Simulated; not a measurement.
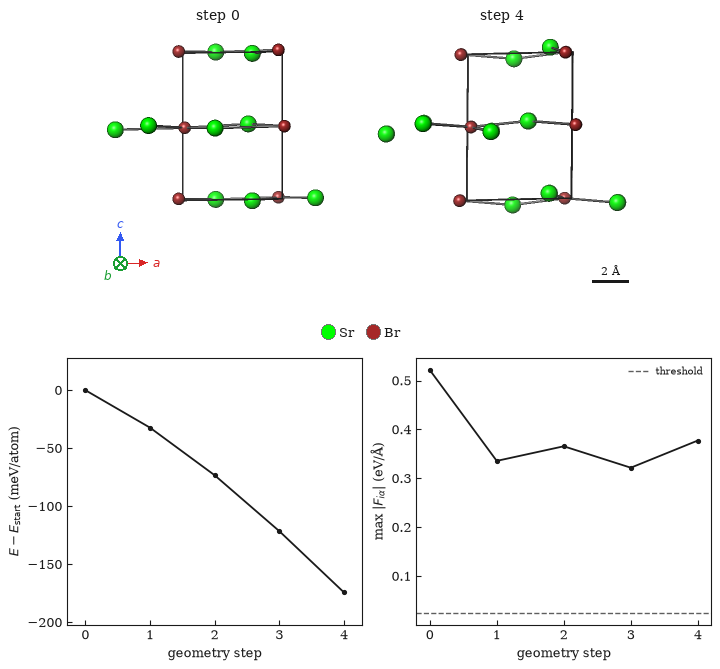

First and last geometry of a relaxation of crystalline Sr$_{2}$Br (a generated structure, set up in P1) (coarse preliminary run), with the history of the run. A ball-and-stick model of the cell of the calculation, seen along the b axis.

Theory: DFT PBE, scalar-relativistic, plane waves, PAW.

The input:
```yaml
crystal:
  lattice:
    - [6.3157386171, 0.0672745438, 0.0219880725]
    - [-3.0996078446, 5.6411437818, 0.0498611087]
    - [0.0282734236, 0.09035619, 8.2250427228]
  atoms:
    - { symbol: Sr, position: [0.3326214631, 0.6641795, 0.0037420389] }
    - { symbol: Sr, position: [0.325961393, 0.6669089027, 0.4877544786] }
    - { symbol: Sr, position: [0.6995432351, 0.3618456431, -0.0092178129] }
    - { symbol: Sr, position: [0.6593061022, 0.3436222778, 0.512601287] }
    - { symbol: Br, position: [-0.0388101743, -0.0398762361, 0.0115884041] }
    - { symbol: Br, position: [0.021377981, 0.0033199125, 0.4935316043] }
basis:
  ecutwfc: 420
kpoints:
  mp_grid: { grid: [6, 6, 4] }
hamiltonian:
  xc: pbe
scf:
  occupations: { method: gaussian, width: 0.2 }
  lower_state_search: "off"
output:
  forces: true
  stress: true
  eigenvalues: true
relax:
  adjacent_minimum: "off"
  f_tol: 0.025
  max_steps: 60
  cell: { stress_tol: 0.25 }
```

Run as
```bash
dft run input.yaml --threads 1 --pin off --max-ram 2048MiB --backend cpu --events-out ev --progress --plain --runs-dir out
```

Did the run converge, and what did it change?

The run was cut off at its time limit before the relaxation converged, so the last structure is only a point on the way. Sr1 moves most relative to the cell: 0.76 Å along [2 2 −1]. By element the largest moves are Sr 0.76 Å, Br 0.29 Å. The drawn cell changes as follows: a 6.316 → 6.535 Å (+3.5 %), b 6.437 → 6.353 Å (−1.3 %), c 8.226 → 8.158 Å (−0.8 %), α 89.1° → 88.8°, β 89.6° → 88.9°, γ 118.2° → 116.3°; the volume changes by +2.9 %. Some distances before and after: Sr1–Br5 3.999 → 4.905 Å, Sr2–Br6 3.874 → 4.751 Å, Sr2–Br6 (another image) 3.511 → 2.895 Å, Sr1–Br5 (another image) 3.502 → 2.964 Å. Among the angles between lasting bonds that change: Sr1–Br5–Sr3 168.4° → 143.6°, Br5–Sr1–Br5 123.9° → 147.5°, Sr1–Br5–Sr1 123.9° → 147.5°. The space group stays P1 (No. 1). The energy falls by 174 meV per atom in 4 geometry steps. Largest force component: 0.52 eV/Å at the start, 0.38 eV/Å at the end. The pressure goes from 0.21 to 0.90 GPa. The run took 6.8 min on 1 thread of Arm Neoverse V1, on a shared host, peak memory 0.79 GiB.

```csv
step,"E − E(0), meV/atom","largest force component, eV/Å","pressure, GPa","volume, Å³/atom"
0,0.00,0.5219,0.21,49.120
1,-32.31,0.3356,0.13,49.411
2,-73.33,0.3655,0.26,49.654
3,-121.50,0.3217,0.55,49.978
4,-174.31,0.3774,0.90,50.549
```
